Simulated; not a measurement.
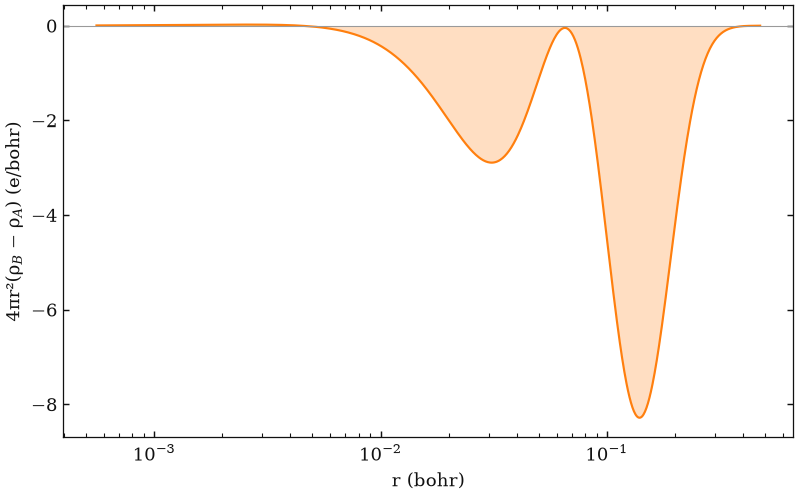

Two charge states of thorium were computed: Th⁷²⁺ in [Ar]; Th⁷³⁺ in [Ne] 3s2 3p5 (high spin). All numbers are computed, not measured: scalar-relativistic Kohn-Sham, B86b exchange with PBE correlation, spin-polarised, spherical densities, point nucleus (the in-house radial solver).

The plot shows the radial density of run B less that of run A; on the logarithmic r axis, areas aren't charges.

Q: Which run is A and which is B? Where does the charge move?

Answer: A is Th⁷²⁺ in [Ar]; B is Th⁷³⁺ in [Ne] 3s2 3p5 (high spin). B holds hardly more charge than A anywhere and 1.0 electrons fewer where it is negative (most at r = 0.14 bohr), a net change of −1. The energy of B less that of A is 9470 eV.

Of two timed runs behind this, the shorter took 0.12 s of wall time and the longer 0.13 s, on one thread (processor not recorded).
